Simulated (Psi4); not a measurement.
Molecule: CH₂NP, SMILES NC#P.

```xyz
5

N     -0.2688     0.4831    -0.3674
C      0.3994    -0.4715     0.2608
P      1.2305    -1.6015     0.9766
H     -1.0600     0.2274    -0.9668
H     -0.3250     1.4148     0.0560
```

Unscaled harmonic wavenumbers and double-harmonic intensities, SVWN-RPA/cc-pVDZ in Psi4 1.11, at a geometry relaxed at this level, isolated molecule. Lorentzian lines of 8 cm⁻¹ full width. Close modes add up in the curve.

### Which lines are the most intense, and is the structure a minimum?

The most intense lines lie at 305.5 cm⁻¹ (251.7 km/mol), 1733.8 cm⁻¹ (238.3 km/mol) and 3546.5 cm⁻¹ (66.8 km/mol). It has no imaginary mode, so it is a minimum.

| cm⁻¹ | km/mol |
| --- | --- |
| 305.5 | 251.7 |
| 323.1 | 21.8 |
| 420.2 | 2.7 |
| 829.6 | 3.7 |
| 1061.0 | 0.0 |
| 1496.9 | 13.0 |
| 1733.8 | 238.3 |
| 3443.5 | 65.8 |
| 3546.5 | 66.8 |

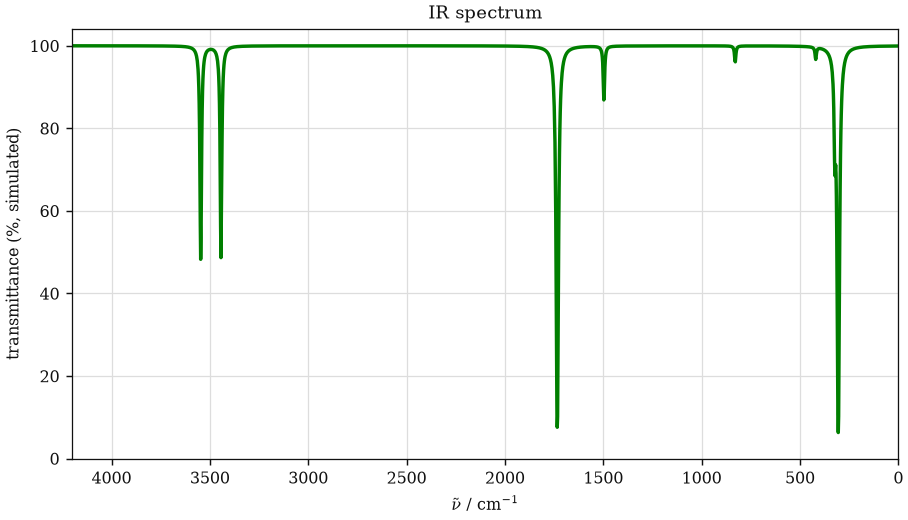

Caveats: double-zeta basis.

The Psi4 run behind this (5 atoms in its input) needed 26 s of wall time on one thread of Intel Xeon Platinum 8488C (Sapphire Rapids). The host was shared with other jobs.
